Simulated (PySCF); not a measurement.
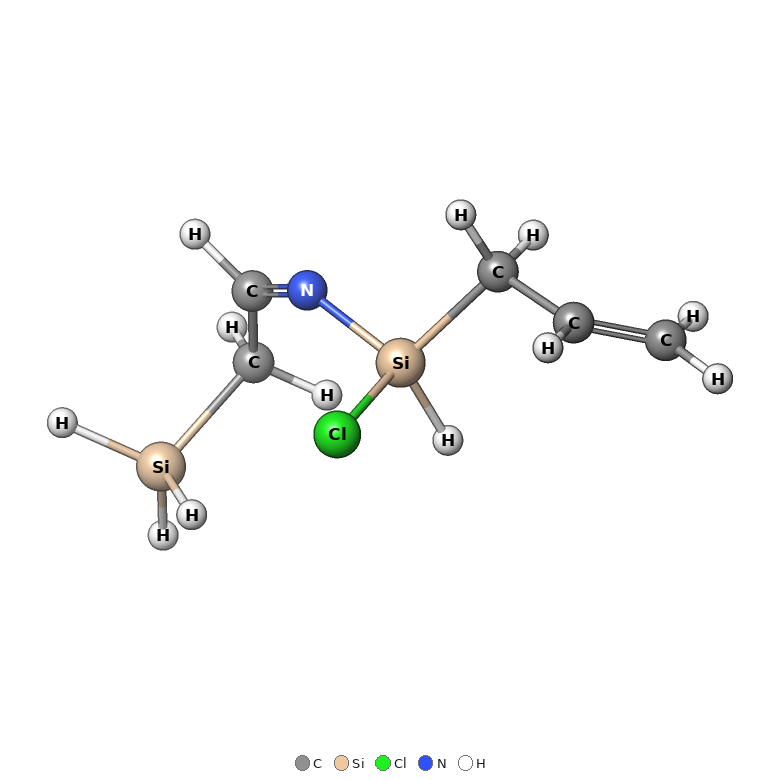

The computed structure is the end point of a GFN2-xTB optimisation. No frequency run is at hand to confirm it as a minimum. Properties computed with PBE0/pcSseg-1, gas phase (PySCF 2.14.0).

Computed properties:

The species is C5H12ClNSi2 (`C=CC[Si@@H](Cl)/N=C\C[SiH3]`).
- dipole moment: 3.37 D
- HOMO energy (Kohn–Sham orbital): −7.09 eV
- LUMO energy (Kohn–Sham orbital): −1.13 eV
- HOMO–LUMO gap: 5.97 eV

The geometry is semi-empirical. Around Si such bond lengths and angles can be off by a tenth of an ångström or more and by several degrees, and values that hang on the shape move with them.

Time and hardware: the PBE0/pcSseg-1 NMR shielding run behind this (21 atoms in its input) took 2.6 min on one thread of Intel Xeon at 2.5 GHz, with a peak memory of 1.1 GiB. The host was shared with other jobs, which can slow a run.
